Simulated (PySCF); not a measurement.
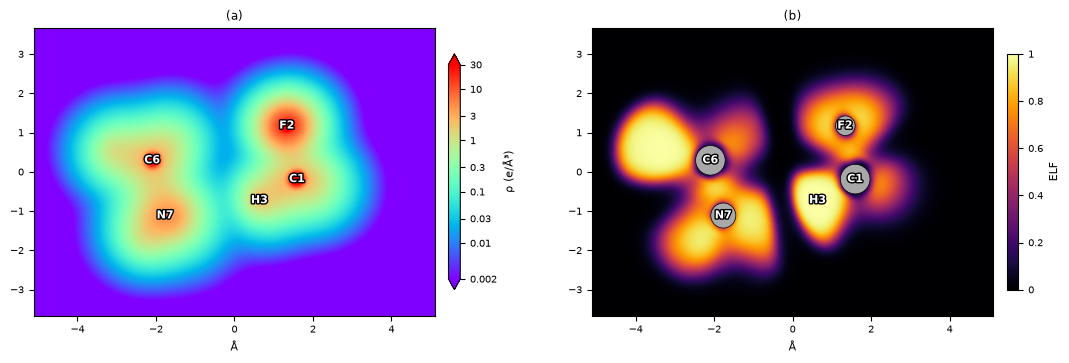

Figure 1: CH3F···CH5N (SMILES CF.CN). (a) total electron density; (b) electron localisation function on the plane of atoms F2, C1 and H3. Grey discs cover the atomic cores in the ELF map.

Geometry: PBE0-D3(BJ)/def2-SVPD.

All numbers below come from PySCF, wB97M-D3(BJ)/def2-TZVPD, SCF density, gas phase.

```yaml
atoms:
  - { symbol: C, position_ang: [0.2288, 0.0028, -0.1337] }
  - { symbol: F, position_ang: [0.6548, 1.0472, -0.9359] }
  - { symbol: H, position_ang: [0.7049, -0.9274, -0.4775] }
  - { symbol: H, position_ang: [0.5174, 0.2202, 0.9049] }
  - { symbol: H, position_ang: [-0.8656, -0.0711, -0.2079] }
  - { symbol: C, position_ang: [2.6667, -1.3677, -2.5916] }
  - { symbol: N, position_ang: [2.2953, -2.3898, -1.6287] }
  - { symbol: H, position_ang: [2.9034, -0.4335, -2.0643] }
  - { symbol: H, position_ang: [3.5271, -1.6244, -3.2365] }
  - { symbol: H, position_ang: [1.8095, -1.1504, -3.2435] }
  - { symbol: H, position_ang: [2.0194, -3.2524, -2.0866] }
  - { symbol: H, position_ang: [3.0666, -2.6162, -1.0092] }
```

Interpret the plot.

Answer. The section cuts through C, F, H and N sites.
N7···H3 (2.45 Å): the density falls to about 0.08 e/Å³ on the way; the ELF dips to about 0.05 between them.
C–F (1.38 Å): ρ at the midpoint is about 2 e/Å³, with its minimum of 1.6 e/Å³ about 0.5 Å from C; the ELF peaks at about 0.85 between the atoms; a polar covalent bond.
C–N (1.45 Å): the density is about 1.9 e/Å³ at the midpoint; the ELF peaks at about 0.95 between the atoms: a shared electron pair.
C–H (1.10 Å): ρ at the midpoint is about 2.1 e/Å³; the ELF climbs to about 1 towards the hydrogen, as it does in any bond to H; a covalent bond by its length.
The ELF also peaks beside F2, away from the bonds: lone-pair regions.

The PySCF run behind this (12 atoms in its input) took 72 s (wall time) on one thread of Intel Xeon Platinum 8259CL, with a peak memory of 0.81 GiB. The host was shared, so the time is rough.
